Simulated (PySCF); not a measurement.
Run report: C₄H₈FNSi, excited-state calculation

The run: excited-state calculation of C₄H₈FNSi. Method and program: TDDFT CAM-B3LYP/def2-SVPD, vertical, gas phase, core orbitals frozen in the response (PySCF 2.14.0).

The geometry comes from this level: GFN2-xTB. It belongs to a series of runs on one base structure; here: Si replaced by C.

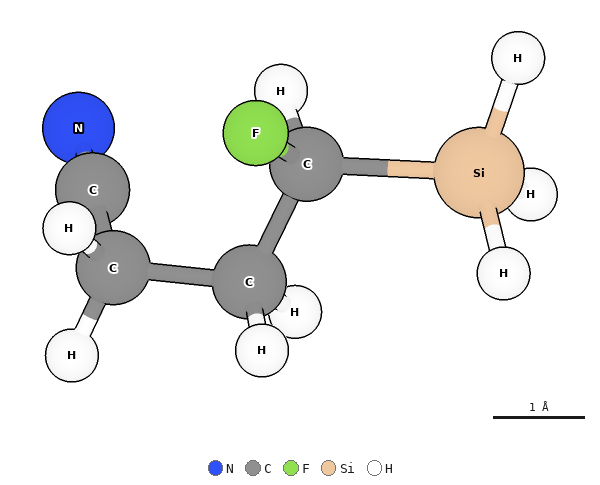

*The structure (ball-and-stick view, seen at a tilt).*

Bond lengths as drawn: C–C 1.44 to 1.54 Å, C–F 1.40 Å, C–H 1.09 to 1.10 Å, C–N 1.14 Å, C–Si 1.92 Å and H–Si 1.46 Å.

### The input
```
{"job": {"kind": "uv", "xc": "CAM-B3LYP", "basis": "def2-SVPD", "nstates": 8, "ntriplets": 3}, "charge": 0, "multiplicity": 1}
N     -2.554980     1.795714     0.950009
C     -2.266785     0.868190     0.347042
C     -1.874283    -0.284176    -0.422245
C     -0.423229    -0.146018    -0.908974
C      0.570765    -0.186471     0.243630
F      0.495495    -1.446588     0.839475
Si     2.398318     0.106879    -0.280125
H     -1.967321    -1.174772     0.206369
H     -2.556300    -0.383425    -1.271447
H     -0.202902    -0.966339    -1.595259
H     -0.297414     0.796788    -1.444384
H      0.257566     0.515523     1.026425
H      2.474248     1.476112    -0.787861
H      2.710802    -0.863500    -1.329099
H      3.231606    -0.099929     0.898875
```

The first line tells a small driver script what to run in PySCF; the rest is the geometry in Å.

Machine: 1 CPU thread, shared host.

Launch command:
```bash
OMP_NUM_THREADS=1 python <driver script> task.json out
```

### The program's output
```
coarse grid: 13080 points
cycle   1  E = -600.6806730552  dE =  7.031e-01  |g| = 6.186e-01  |ddm| = 4.963e+00
cycle   2  E = -600.5764652079  dE =  1.042e-01  |g| = 9.927e-01  |ddm| = 1.677e+00
cycle   3  E = -600.7674220483  dE = -1.910e-01  |g| = 8.673e-02  |ddm| = 1.032e+00
cycle   4  E = -600.7682568293  dE = -8.348e-04  |g| = 6.536e-02  |ddm| = 1.545e-01
cycle   5  E = -600.7690601214  dE = -8.033e-04  |g| = 9.415e-03  |ddm| = 7.620e-02
cycle   6  E = -600.7690781784  dE = -1.806e-05  |g| = 2.738e-03  |ddm| = 1.809e-02
cycle   7  E = -600.7690800203  dE = -1.842e-06  |g| = 5.365e-04  |ddm| = 5.497e-03
final grid: 122336 points
cycle   8  E = -600.8579327176  dE = -2.933e-05  |g| = 4.105e-03  |ddm| = 6.661e-02
cycle   9  E = -600.8579317828  dE =  9.348e-07  |g| = 4.959e-03  |ddm| = 1.102e-02
cycle  10  E = -600.8579362761  dE = -4.493e-06  |g| = 5.679e-04  |ddm| = 4.425e-03
cycle  11  E = -600.8579363264  dE = -5.036e-08  |g| = 2.960e-04  |ddm| = 9.206e-04
cycle  12  E = -600.8579363417  dE = -1.525e-08  |g| = 1.184e-04  |ddm| = 4.553e-04
cycle  13  E = -600.8579363447  dE = -2.988e-09  |g| = 1.890e-05  |ddm| = 1.346e-04
cycle  14  E = -600.8579363448  dE = -8.629e-11  |g| = 3.772e-06  |ddm| = 3.948e-05
```

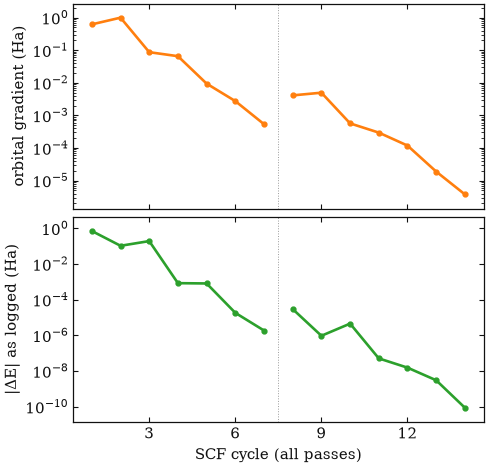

*Convergence of the self-consistent field: orbital gradient and size of the energy change against the SCF cycle. The dotted line marks the change from a coarse to the final integration grid.*

The first 7 cycles use a coarse grid, the final grid takes over at cycle 8, and the field converges after 14 cycles in all.

```
converged SCF energy = -600.8579363448

Static polarisability (au): isotropic 77.995, principal 67.313 76.289 90.382

Singlet excitations
state   eV       nm        f      main configurations
  1   7.8412    158.1   0.00122   H-1->L+5 0.11, H-2->L+3 0.10, H-2->L+6 0.10
  2   7.9139    156.7   0.02686   H->L 0.70
  3   8.1812    151.5   0.00971   H-1->L+5 0.24, H->L+3 0.13, H-2->L+6 0.10
  4   8.2238    150.8   0.01005   H-2->L+5 0.32, H-1->L+3 0.09
  5   8.3115    149.2   0.00387   H->L+4 0.23, H->L+2 0.21, H->L+3 0.12
  6   8.5798    144.5   0.00570   H->L+3 0.40, H->L+4 0.28
  7   8.8153    140.6   0.05389   H-1->L 0.31, H->L+2 0.23
  8   8.9066    139.2   0.27110   H->L+1 0.76

Triplet excitations (Tamm-Dancoff, eV): 6.5333 7.1001 7.1113
```

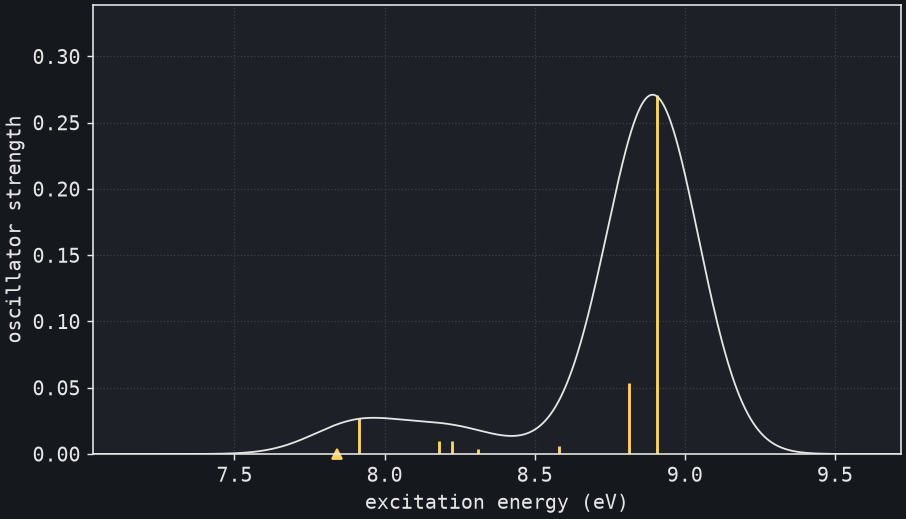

*Computed excitations as sticks (degenerate states added up, dark ones marked on the axis), with a Gaussian envelope of 0.35 eV full width at half maximum, scaled to the tallest.*

Of the 8 states the lowest lies at 7.84 eV (f = 0.001); the strongest line is at 8.91 eV, or 139 nm (f = 0.271).

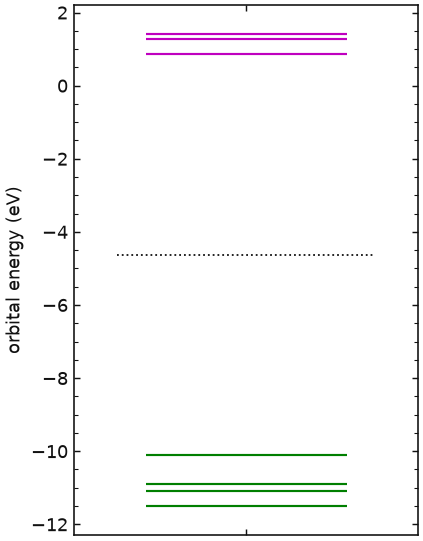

*Orbital energies near the frontier; the dotted line parts filled from empty levels, and levels within 0.02 eV of each other stand side by side.*

Highest filled −10.12 eV, lowest empty 0.86 eV, 10.98 eV apart.

### Summary

| quantity | value |
| --- | --- |
| outcome | converged |
| total energy | −600.857936 hartree |
| HOMO | −10.12 eV |
| LUMO | 0.86 eV |
| dipole moment | 3.59 D |
| mean polarisability | 77.99 a.u. |
| lowest singlet excitation | 7.84 eV |
| wall time | 88 s |
| peak memory | 0.96 GiB |

Hardware: one thread of Arm Neoverse N1. The machine was shared with other jobs.
